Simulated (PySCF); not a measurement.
Geometry relaxation of C2H8Si (charge +1)

The run: geometry relaxation of C2H8Si, charge +1, multiplicity 2. Method and program: PBE0-D3(BJ)/def2-SVP geometry optimisation, gas phase (PySCF 2.14.0).

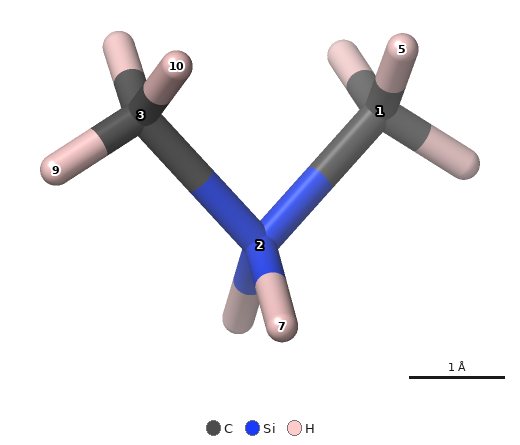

Fig. 1: The starting structure (stick view, seen at a tilt; atoms are numbered from 1 in the order of the input). Bond lengths as drawn: C–H 1.09 Å, C–Si 1.97 Å and H–Si 1.46 Å.

## Results in brief

| quantity | value |
| --- | --- |
| outcome | converged |
| total energy | −369.790142 hartree |
| ⟨S²⟩ | 0.757 |
| point group | C2 |
| hardware | 1 CPU thread, shared host |
| wall time | 11 s |
| peak memory | 0.39 GiB |

## Input
```
{"job": {"xc": "PBE0", "basis": "def2-SVP", "d3": "d3bj", "grid": 1, "kind": "geom"}, "charge": 1, "multiplicity": 2}
C      1.304848     0.603461    -0.203355
Si     0.166738    -0.950346     0.186601
C     -1.436280     0.173422     0.014921
H      2.313156     0.225806    -0.052919
H      1.100354     1.417771     0.484114
H      1.184390     0.940199    -1.229060
H      0.060859    -1.530825     1.525768
H      0.545260    -1.939563    -0.823264
H     -2.254969    -0.539040     0.079069
H     -1.507319     0.893882     0.824819
H     -1.454642     0.683769    -0.942505
```

The first line tells a small driver script what to run in PySCF; the rest is the geometry in Å.

Run as:
```bash
OMP_NUM_THREADS=1 python <driver script> task.json out
```

## The program's output
```
step   0  E = -369.77999222  max force = 0.020226
step   1  E = -369.78819676  max force = 0.006524
step   2  E = -369.78935097  max force = 0.003306
step   3  E = -369.78824454  max force = 0.019422
step   4  E = -369.79007781  max force = 0.001794
step   5  E = -369.79013362  max force = 0.000576
step   6  E = -369.79014223  max force = 0.000131
optimisation converged
```

## Trajectory as extended XYZ (Å, eV, eV/Å), 7 frames, from step=0 to step=6
```
11
Properties=species:S:1:pos:R:3:forces:R:3 step=0 energy=-10062.22611
C     1.3049    0.6035   -0.2034   -0.4313   0.7852   0.0604
Si    0.1667   -0.9504    0.1866   -0.0114   0.0720  -0.0156
C    -1.4363    0.1734    0.0149    0.1587   0.7951  -0.3861
H     2.3132    0.2258   -0.0529    0.5638  -0.8873   0.2290
H     1.1003    1.4178    0.4841   -0.2383   0.2737   0.3535
H     1.1844    0.9402   -1.2291   -0.2109  -0.0555  -0.4515
H     0.0609   -1.5308    1.5258    0.1466  -0.0609   0.3943
H     0.5453   -1.9396   -0.8233   -0.0915  -0.2530  -0.3275
H    -2.2550   -0.5390    0.0791   -0.2312  -1.0401   0.1599
H    -1.5073    0.8939    0.8248    0.1892   0.1924   0.4266
H    -1.4546    0.6838   -0.9425    0.1563   0.1782  -0.4428
11
Properties=species:S:1:pos:R:3:forces:R:3 step=1 energy=-10062.44937
C     1.2644    0.6454   -0.1517   -0.0870   0.0361   0.0286
Si    0.1692   -0.9614    0.1889   -0.0570   0.3355  -0.0711
C    -1.4083    0.2011   -0.0512    0.0651   0.0442  -0.0393
H     2.2442    0.1418    0.0076   -0.0532  -0.1339   0.0488
H     1.0655    1.4416    0.5730    0.0471  -0.0084   0.0810
H     1.1219    0.9759   -1.1864    0.0561  -0.0384  -0.0586
H     0.1879   -1.4936    1.5639    0.0837   0.0175   0.1084
H     0.4179   -1.9634   -0.8638   -0.0772  -0.0551  -0.1017
H    -2.1584   -0.6148    0.0521    0.1001  -0.1164   0.0033
H    -1.4558    0.9266    0.7683   -0.0408  -0.0283   0.0704
H    -1.4257    0.6798   -1.0356   -0.0369  -0.0529  -0.0698
11
Properties=species:S:1:pos:R:3:forces:R:3 step=2 energy=-10062.48077
C     1.3040    0.6791   -0.0249   -0.0168  -0.0645  -0.1574
Si    0.1603   -0.8955    0.1730   -0.0205   0.1011  -0.0186
C    -1.4484    0.1620   -0.1739    0.0284   0.0073   0.1700
H     2.2214    0.0741    0.1814   -0.0877   0.0246   0.0068
H     1.1115    1.4400    0.7408    0.0227  -0.0343   0.0123
H     1.2592    1.0542   -1.0529    0.0543   0.0683  -0.0229
H     0.2910   -1.3815    1.5637   -0.1082  -0.1099  -0.0185
H     0.2914   -1.8956   -0.9087    0.1357  -0.0502   0.0497
H    -2.1002   -0.7412   -0.0762    0.0790   0.0485  -0.0200
H    -1.6000    0.8912    0.6291   -0.0764   0.0494  -0.0032
H    -1.4631    0.5931   -1.1820   -0.0104  -0.0402   0.0018
11
Properties=species:S:1:pos:R:3:forces:R:3 step=3 energy=-10062.45067
C     1.3352    0.6615   -0.2250    0.1477   0.0253   0.1458
Si    0.1475   -0.8183    0.1545    0.1756  -0.9987   0.2063
C    -1.4875    0.2081    0.0206   -0.1385  -0.0789  -0.1399
H     2.2077   -0.0319   -0.0293   -0.2673   0.3408  -0.0921
H     1.2250    1.4579    0.5293    0.1451  -0.0936  -0.2048
H     1.2583    0.9876   -1.2755    0.0653  -0.0353   0.2212
H     0.2668   -1.4039    1.5284    0.0336   0.2855  -0.2280
H     0.3218   -1.8890   -0.8789   -0.1401   0.3237   0.1027
H    -2.0655   -0.7546    0.1598    0.1357   0.4182  -0.0594
H    -1.5937    0.9129    0.8619   -0.0378  -0.1357  -0.1867
H    -1.5961    0.6476   -0.9846   -0.1194  -0.0512   0.2348
11
Properties=species:S:1:pos:R:3:forces:R:3 step=4 energy=-10062.50055
C     1.3028    0.6616   -0.1547   -0.0279  -0.0478   0.0472
Si    0.1601   -0.8929    0.1710   -0.0159   0.0922  -0.0212
C    -1.4514    0.1947   -0.0468    0.0453  -0.0492  -0.0269
H     2.2116    0.0423    0.0352    0.0121  -0.0108  -0.0006
H     1.1662    1.4489    0.5944    0.0117   0.0173   0.0163
H     1.2338    1.0094   -1.1917   -0.0063  -0.0093  -0.0145
H     0.2692   -1.4133    1.5513    0.0197   0.0137   0.0070
H     0.3227   -1.9067   -0.8939   -0.0231   0.0029  -0.0097
H    -2.0896   -0.7131    0.0720   -0.0072  -0.0139   0.0064
H    -1.5723    0.9114    0.7734    0.0068   0.0002   0.0172
H    -1.5309    0.6364   -1.0460   -0.0150   0.0045  -0.0212
11
Properties=species:S:1:pos:R:3:forces:R:3 step=5 energy=-10062.50207
C     1.3099    0.6684   -0.1182   -0.0037   0.0137  -0.0144
Si    0.1585   -0.8806    0.1677    0.0049  -0.0296   0.0072
C    -1.4579    0.1830   -0.0817   -0.0028   0.0188   0.0069
H     2.2121    0.0383    0.0743   -0.0126   0.0001  -0.0040
H     1.1714    1.4470    0.6410    0.0051  -0.0077  -0.0036
H     1.2549    1.0296   -1.1520    0.0061   0.0036   0.0079
H     0.2696   -1.3997    1.5489   -0.0124  -0.0010  -0.0050
H     0.3185   -1.8931   -0.8993    0.0120   0.0055   0.0033
H    -2.0852   -0.7334    0.0390    0.0131   0.0056   0.0037
H    -1.5963    0.9053    0.7316   -0.0070  -0.0022  -0.0084
H    -1.5331    0.6140   -1.0869   -0.0028  -0.0068   0.0064
11
Properties=species:S:1:pos:R:3:forces:R:3 step=6 energy=-10062.50231
C     1.3084    0.6702   -0.1182   -0.0022  -0.0015   0.0036
Si    0.1593   -0.8811    0.1675    0.0000  -0.0016   0.0000
C    -1.4574    0.1825   -0.0816    0.0013  -0.0017  -0.0026
H     2.2097    0.0381    0.0712   -0.0026   0.0023  -0.0067
H     1.1727    1.4464    0.6437    0.0007  -0.0022  -0.0003
H     1.2528    1.0345   -1.1506    0.0043   0.0017   0.0014
H     0.2630   -1.4018    1.5484   -0.0023  -0.0008  -0.0016
H     0.3283   -1.8908   -0.9005    0.0029   0.0008   0.0014
H    -2.0818   -0.7353    0.0432    0.0034   0.0058   0.0056
H    -1.5971    0.9068    0.7294   -0.0052  -0.0008  -0.0023
H    -1.5356    0.6092   -1.0882   -0.0002  -0.0020   0.0014
```

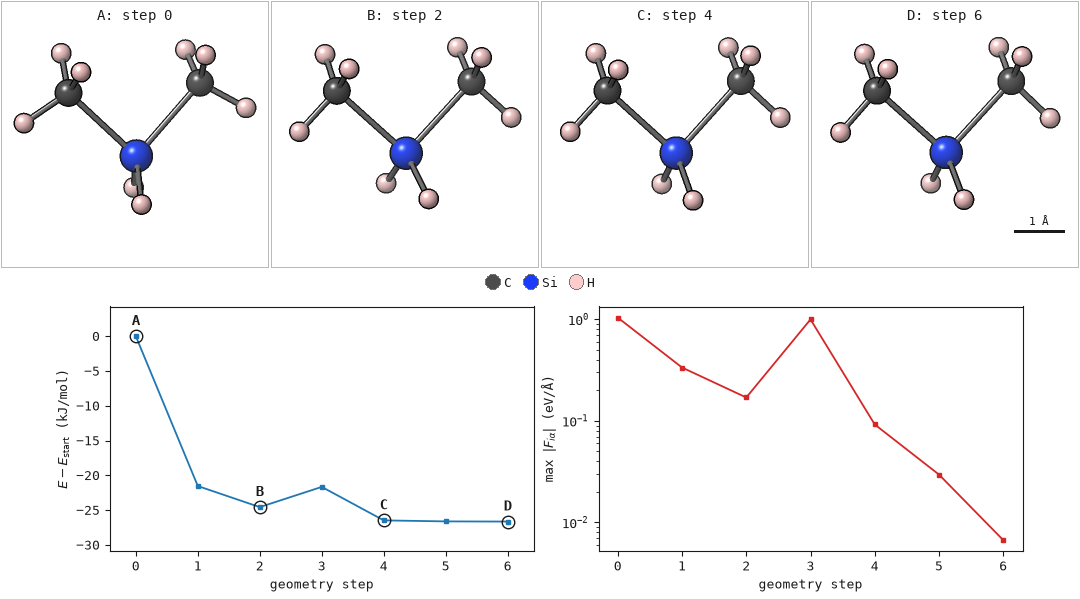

Fig. 2: Frames of the relaxation (ball-and-stick view, seen at a tilt) above the curves, on which the letters mark them (steps are counted from 0).

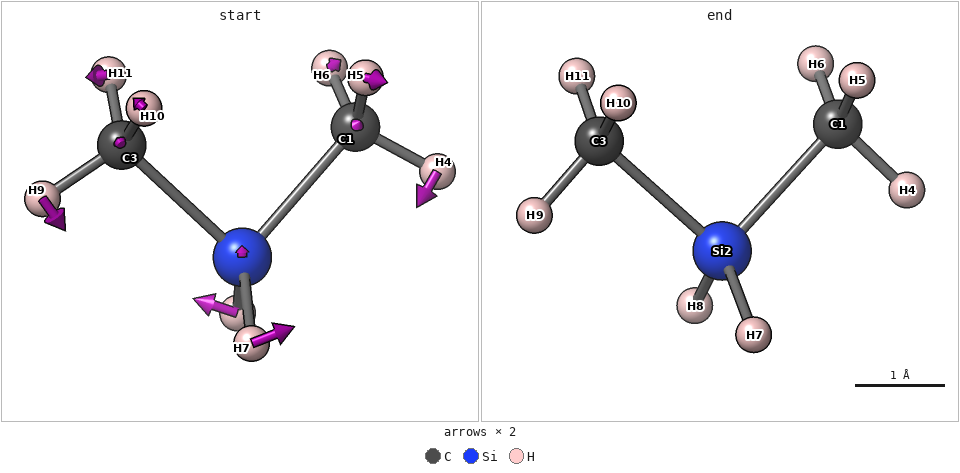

Fig. 3: Before (left) and after (right) the relaxation, at one scale (ball-and-stick view, seen at a tilt). The pink arrows give the displacements, magnified 2 times. The largest moves after the best rigid fit, 0.27 Å, are those of H7 and H8. By element the largest moves are H 0.27 Å, Si 0.07 Å, C 0.07 Å. Among the contacts that change: C1–H4 1.087 → 1.117 Å, Si2–H7 1.463 → 1.479 Å, C1–Si2 1.965 → 1.951 Å, C1–H5 1.085 → 1.096 Å. Among the angles that change: Si2–C1–H4 103.6° → 90.0°, C1–Si2–H7 122.5° → 112.0°, C1–Si2–H8 104.3° → 111.7°. Over 6 geometry steps the energy falls by 26.6 kJ/mol. Largest force component: 1 eV/Å at the start, 0.0067 eV/Å at the end. (Atoms are counted from 1 in the order of the input.)

Hardware used: one thread of AMD EPYC 9R45. The machine was shared with other jobs.
